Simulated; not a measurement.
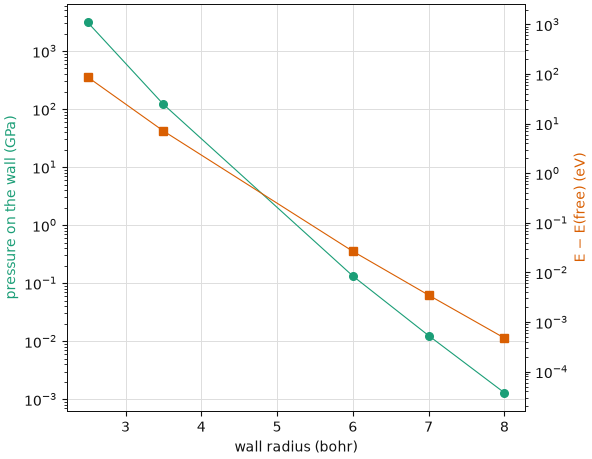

The berkelium ion Bk²⁺; electrons: [Rn] 5f9. It is put inside a hard spherical wall of varying radius. Level of theory: scalar-relativistic Kohn-Sham, PBEsol, spin-unpolarised, spherical densities, finite nucleus. Computed with the in-house radial solver. The plot shows the pressure on the wall (left axis) and the energy above the free species (right axis).

**Read the pressure and the energy cost of confinement.**

The pressure grows from 0.0013 GPa at 8 bohr through 0.13 GPa at 6 bohr to 3100 GPa at 2.5 bohr, and the energy above the free species from 0.000476 eV through 0.0267 eV to 87.1 eV. The pressure is −dE/dV with V = 4πR³/3.

Time and hardware: 8 timed runs behind this needed 0.15 to 0.18 s of wall time each (median 0.17 s), on one thread of Arm Neoverse V2. The hosts were shared, so the times are rough.
